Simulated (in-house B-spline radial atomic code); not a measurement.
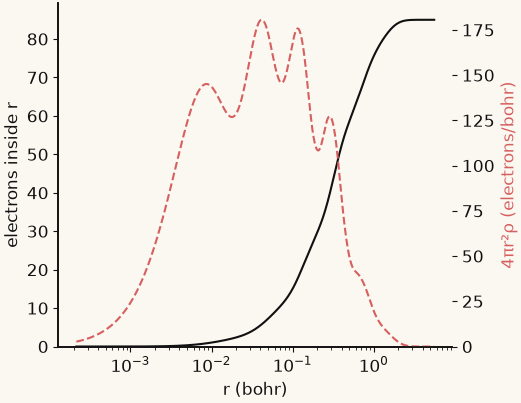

System: the neptunium ion Np⁸⁺, configuration [Xe] 4f14 5d10 5f1 6s2 6p4 (open shells shared over both j by 2j + 1). Computed with an in-house B-spline radial code: Dirac-Hartree-Fock, average of configuration, Fermi nucleus, basis-set limit.

```
Z = 93
electrons = 85.0
configuration = [Xe] 4f14 5d10 5f1 6s2 6p4
hamiltonian = dirac
method = hf
spin_polarised = False
nucleus = fermi
rms_radius = 5.743554869145866
mass_number = 237
atomic_mass = 237.04817164
speed_of_light = 137.035999084
```

The plot shows the number of electrons inside radius r (solid) and the radial density 4πr²ρ (dashed).

### Read the plot.

The count levels off at 85 electrons. Half of them lie within 0.308 bohr, 90 % within 1.05 bohr and 99 % within 2.00 bohr. The radial density has minima at 0.018, 0.073 and 0.21 bohr, where the count stands at 2.1, 10.9 and 30.3; these part the shells that the density resolves.

Time and hardware: a run of the calculation behind this took 1.3 s of wall time on one thread (processor not recorded).
